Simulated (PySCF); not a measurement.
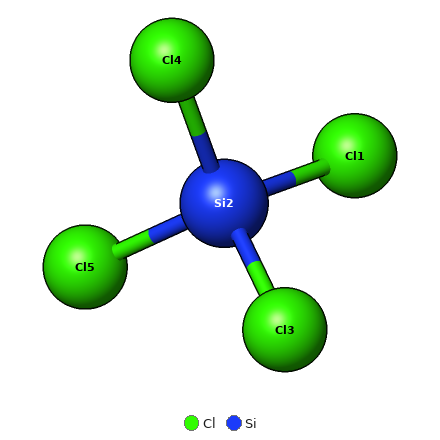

SiCl₄, SMILES Cl[Si](Cl)(Cl)Cl. Vertical core-electron binding energies by ΔSCF (CAM-B3LYP, pcX-2 on the ionised atom, pcseg-1 elsewhere, spin-free X2C; PySCF 2.14.0, at a PBE0-D3(BJ)/def2-SVP geometry (no frequency check)), gas phase, against the vacuum level. One atom of each kind was ionised; within a panel, areas follow the number of like atoms and 2j + 1 (2p levels are split by first-order spin-orbit coupling, an approximation), each panel is scaled alone, Gaussians of 1.0 eV full width. Only the regions named are shown. Lines closer than the width merge in the curve.

Question: Predict the Si 2p and Cl 2p photoelectron lines.

Answer:
| level | atoms | binding energy (eV) |
| --- | --- | --- |
| Si 2p1/2 | Si2 | 111.1 |
| Si 2p3/2 | Si2 | 110.5 |
| Cl 2p1/2 | Cl1, Cl3, Cl4, Cl5 | 208.2 |
| Cl 2p3/2 | Cl1, Cl3, Cl4, Cl5 | 206.5 |

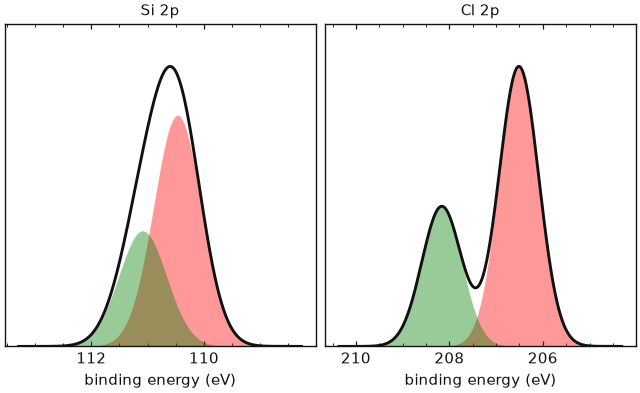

Run time: the PySCF run behind this (5 atoms in its input) took 18 s of wall time on one thread of Arm Neoverse V2, with a peak memory of 0.62 GiB. The host was shared with other jobs.
